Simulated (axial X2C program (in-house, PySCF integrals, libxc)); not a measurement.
FrMn⁻: relativistic diatomic calculation

- system: FrMn⁻, single determinant with M_S = 5/2 and |Λ| = 0.
- method: B97-3, spin-free X2C-1e, Fr dyall-av2z, Mn dyall-av2z (cores contracted) (axial X2C program (in-house, PySCF integrals, libxc))

Input file:
```
{"zs": [87, 25], "q": -1, "bas": ["dyall-av2z", "dyall-av2z"], "levels": ["PBE0", "HF", "B97-3", "BLYP"], "cc": false, "r0": 3.42, "npts": 10, "nst": 2, "ntry": 6}
```

The line is the task of a batch: nuclear charges, charge, bases, the levels to run, a first guess of the distance and further settings. This report covers B97-3 without spin-orbit coupling. The log is that of the reference distance 4.6 Å.

Hardware: 1 thread of Arm Neoverse N1, 16 GiB of memory available, shared host.

Launched within a batch (the task file carries these settings):
```bash
python <driver script> task.json out
```

The program's output:
```
spin-free X2C-1e  B97-3
basis functions 221  fitting functions 1361  grid points 5812
iter        total energy     max residual
   1     -25423.382255716     1.46e-01
   2     -25423.383275974     3.59e-03
   3     -25423.383419676     2.30e-02
   4     -25423.383569567     1.12e-02
   5     -25423.383773319     1.16e-02
   6     -25423.383816565     5.70e-03
   7     -25423.383839633     6.36e-04
   8     -25423.383845467     9.44e-04
   9     -25423.383847342     9.58e-04
  10     -25423.383848294     3.25e-04
  11     -25423.383848574     2.33e-04
  12     -25423.383848667     1.98e-04
  13     -25423.383848721     1.40e-05
  14     -25423.383848732     3.23e-05
  15     -25423.383848737     1.25e-05
converged
one-electron -35164.77389668  Coulomb 9982.02293648  exact exchange -130.23630741  xc functional -360.60537107  nuclear repulsion 250.20878995
```

The points of the curve:

| R (Å) | E (hartree) | dipole (D; origin at the first atom, positive when the second is positive) | highest filled (eV) | lowest empty (eV) |
| --- | --- | --- | --- | --- |
| 4.186 | −25423.382278 | −2.77 | 0.38 | 1.28 |
| 4.324 | −25423.383058 | −3.01 | 0.37 | 1.28 |
| 4.462 | −25423.383557 | −3.21 | 0.36 | 1.29 |
| 4.600 | −25423.383849 | −3.39 | 0.35 | 1.29 |
| 4.761 | −25423.384001 | −3.57 | 0.34 | 1.29 |
| 4.922 | −25423.384006 | −3.72 | 0.34 | 1.29 |
| 5.129 | −25423.383875 | −3.87 | 0.33 | 1.29 |

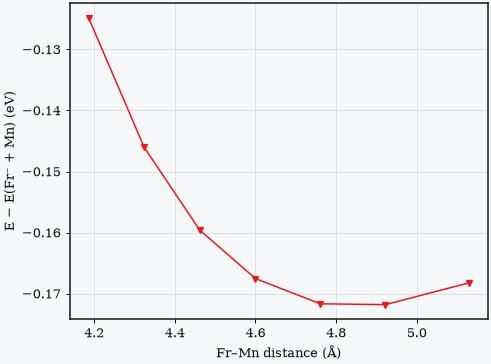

*Energy at 7 bond lengths, for one set of occupations held fixed; the line joins the points.*

A polynomial of degree 5 through 7 points gives rₑ = 4.846 Å, ωₑ = 27.61 cm⁻¹, ωₑxₑ = 0.30 cm⁻¹ and Bₑ = 0.01628 cm⁻¹. The minimum lies 0.17 eV below Fr⁻ + Mn, each computed as one determinant at the same level.

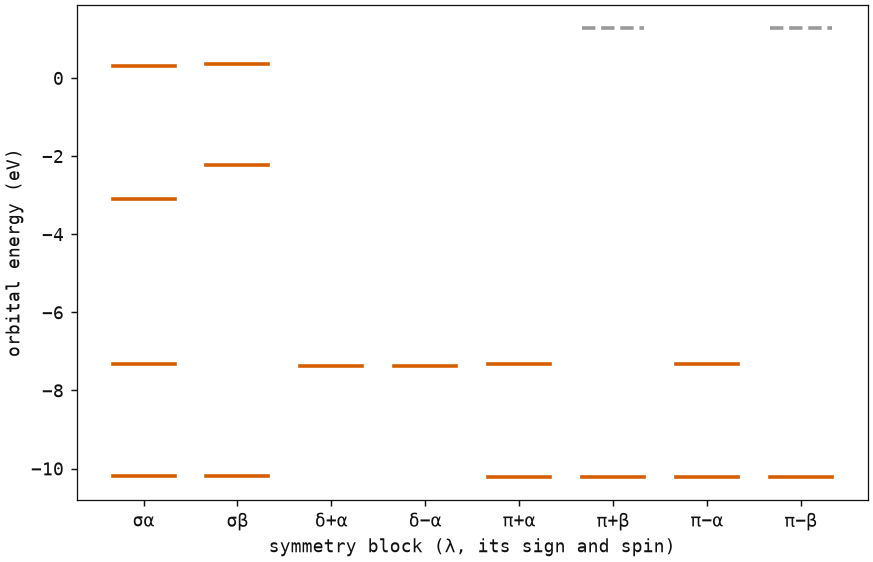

*Orbital energies near the frontier at 4.60 Å, filled (solid) and empty (dashed); a label such as π−α means λ = −1 and α spin.*

The highest filled orbital (σβ; 64 % Fr s, 25 % Mn p) lies at 0.35 eV, the lowest empty one (π+β; 98 % Fr p) at 1.29 eV. A filled level above zero is held only by the finite basis .

Summary:

```tsv
quantity	value
outcome	converged; a filled level lies above zero
bond length rₑ	4.846 Å
ωₑ	27.61 cm⁻¹
energy at the minimum	−25423.38402 hartree
depth below the fragments	0.17 eV
largest ⟨S²⟩ along the curve	8.80
wall time	15 s
peak memory	0.54 GiB
```

Remarks:

The highest filled level (B97-3, up to 0.38 eV) lies above zero. That is common for anions, where the functional's self-interaction leaves the outer electrons unbound; only the finite basis holds them, so such levels depend on it. Limits: 7 of the 10 points asked for were kept.
